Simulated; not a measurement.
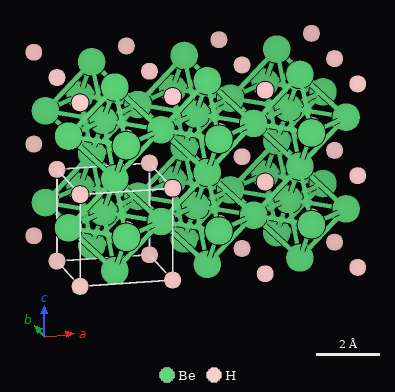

This is the input geometry for a relaxation of a crystal of Be₃H (built on the Cu3Au (L1_2)_221 type) (coarse preliminary run). The picture is a ball-and-stick view of the cell of the calculation, repeated 3 × 2 × 2 with one cell outlined, seen slightly off an axis.

Case: Cu3Au (L1_2) type (Pm-3m, No. 221).

The calculation used DFT PBE, scalar-relativistic, plane waves, PAW.

The input:
```yaml
crystal:
  lattice:
    - [3.0425513583, 0.0, 0.0]
    - [0.0, 3.0425513583, 0.0]
    - [0.0, 0.0, 3.0425513583]
  atoms:
    - { symbol: Be, position: [0.0, 0.5, 0.5] }
    - { symbol: Be, position: [0.5, 0.0, 0.5] }
    - { symbol: Be, position: [0.5, 0.5, 0.0] }
    - { symbol: H, position: [0.0, 0.0, 0.0] }
basis:
  ecutwfc: 420
kpoints:
  mp_grid: { grid: [6, 6, 6] }
hamiltonian:
  xc: pbe
scf:
  occupations: { method: gaussian, width: 0.1 }
  lower_state_search: "off"
output:
  forces: true
  stress: true
  eigenvalues: true
relax:
  adjacent_minimum: "off"
  f_tol: 0.04
  max_steps: 70
  cell: { stress_tol: 0.4 }
```

Launched with:
```bash
dft run input.yaml --threads 1 --pin off --max-ram 2560MiB --backend cpu --events-out ev --progress --plain --runs-dir out
```

Question: What does the optimiser find from here?

Answer: Over 2 accepted moves (3 points after the start) the energy falls by 4.9 meV per atom. All forces vanish by symmetry, so only the cell relaxes. The pressure goes from 4.92 to 0.12 GPa. The SCF was repeated once at an unchanged geometry on a basis and grid sized afresh for the cell, which shifted the energy by 0.2 meV per atom at most. No atom moves by more than 0.005 Å relative to the cell. The drawn cell changes as follows: a = b = c 3.043 → 3.088 Å (+1.5 %); the volume changes by +4.6 %. Near-neighbour distances that change, for instance: Be1–Be2 2.151 → 2.184 Å. The space group stays Pm-3m (No. 221).

History of the run:

```
step  E − E(0), meV/atom  pressure, GPa  volume, Å³/atom                      note
   0                0.00           4.92            7.041                          
   1               -3.95           1.93            7.233                          
   2               -4.68           0.09            7.363                          
   3               -4.91           0.12            7.363  same geometry, new basis
```

The structure at the end:

```
CELL_PARAMETERS angstrom
3.08822 0.00000 0.00000
0.00000 3.08822 0.00000
0.00000 0.00000 3.08822
ATOMIC_POSITIONS crystal
Be 0.00000 0.50000 0.50000
Be 0.50000 0.00000 0.50000
Be 0.50000 0.50000 0.00000
H 0.00000 0.00000 0.00000
```

The end point in the same view:

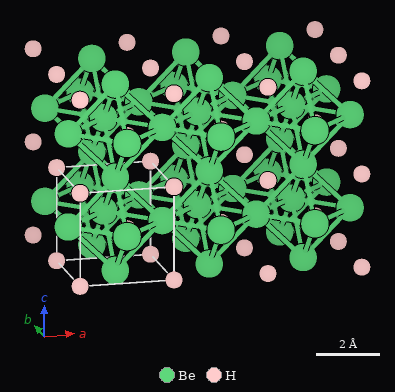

Run time: the PBE cell relaxation behind this (4 atoms in its input) took 1.4 s of wall time on one thread of Intel Xeon 6975P-C (Granite Rapids), with a peak memory of 0.3 GiB. The host was shared, so the time is rough. The program was a development build.
